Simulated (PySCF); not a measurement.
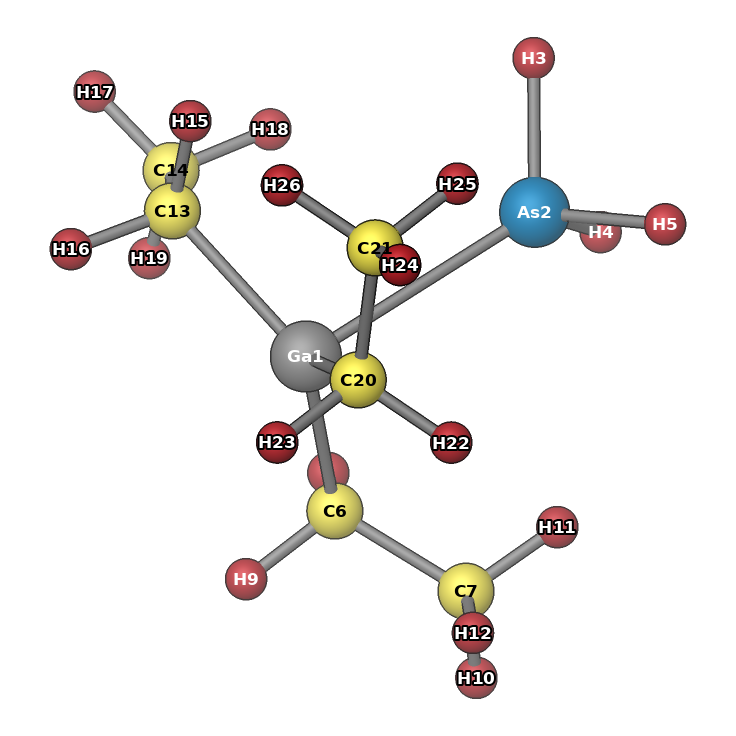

Ga1 lies behind C20. The molecule seen a little off the C20–Ga1 bond, C20 in front. Depth is shown by fading: the farther an atom, the more it takes the colour of the background. Computed geometry: PBE0-D3(BJ)/def2-SVP optimisation. No frequency run is at hand to confirm it as a minimum.

Q: What is the torsion angle C21–C20–Ga1–As2? The sign is positive where the front bond must turn clockwise to cover the back bond.

A: 61°, synclinal (gauche).

The PBE0-D3(BJ)/def2-SVP geometry optimisation behind this (26 atoms in its input) took 9.8 min on 2 threads of Intel Xeon Platinum 8175M, with a peak memory of 1.7 GiB. The host was shared with other jobs.
